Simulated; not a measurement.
Single-point calculation, with input and output: GeH3Br (charge +1)

System: GeH3Br, charge +1, multiplicity 2.
Method: B2PLYP/aug-cc-pVDZ, UKS.

The run did not end well. The geometry is that of the parent species in another charge or spin state. The geometry comes from this level: PBE0-D4/def2-TZVP.

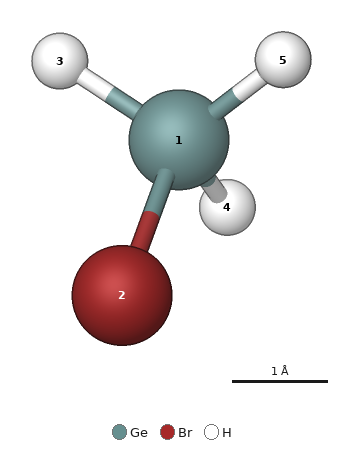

Fig. 1: The structure (ball-and-stick view, seen at an oblique angle; atoms are numbered from 1 in the order of the input). Sticks mark near contacts. Bond lengths as drawn: Br–Ge 2.31 Å and Ge–H 1.53 Å.

The input:
```yaml
crystal:
  periodic: [false, false, false]
  atoms:
    - {symbol: Ge, position_ang: [0.139040, 0.013690, -0.129150]}
    - {symbol: Br, position_ang: [-1.548450, -0.152490, 1.438270]}
    - {symbol: H, position_ang: [0.128210, 1.452190, -0.655100]}
    - {symbol: H, position_ang: [-0.172230, -0.995930, -1.238090]}
    - {symbol: H, position_ang: [1.453450, -0.317450, 0.584070]}
basis:
  gaussian: {orbitals: aug-cc-pVDZ}
output: {orbitals: {seedname: orbitals}}
total_charge: 1
hamiltonian: {xc: {name: B2PLYP}}
magnetization: {spin_polarized: true, initial_magnetization: 1}
correlation: {frozen_orbitals: {Br: 9, Ge: 9, H: 0}}
accuracy: high
```

Hardware: 1 thread of Arm Neoverse V1, 24 GiB of memory available, shared host.

Launch command:
```bash
dft run input.yaml --threads 1 --pin off --max-ram 3480MiB --events-out events.jsonl --progress --plain --runs-dir runs
```

The program's output:
```
Functional definition: B2PLYP
  name "B2PLYP"
  parameter a = 0.53
  parameter c = 0.27
  exchange = (1 - a)*b88_x + a*exact_x
  correlation = (1 - c)*lyp_c + c*(mp2_os + mp2_ss)
1967 factors; integrals over basis functions are off by at most 4.5e-9 eV
mean field evaluation 1: about -126576.3692 eV, gradient 7.8e0 eV
mean field evaluation 2: about -126576.3721 eV, gradient 7.8e0 eV
mean field evaluation 4: about -126576.9692 eV, gradient 1.0e0 eV
mean field evaluation 8: about -126577.0218 eV, gradient 1.5e-1 eV
mean field evaluation 16: about -126577.0229 eV, gradient 5.9e-4 eV
mean field evaluation 32: about -126577.0229 eV, gradient 2.6e-3 eV
```

What the run reported:

| quantity | value |
| --- | --- |
| outcome | stopped at the time limit |
| wall time | 4.1 min |
| peak memory | 0.72 GiB |

What went wrong:

The run was cut off by its time limit, so the output is incomplete.
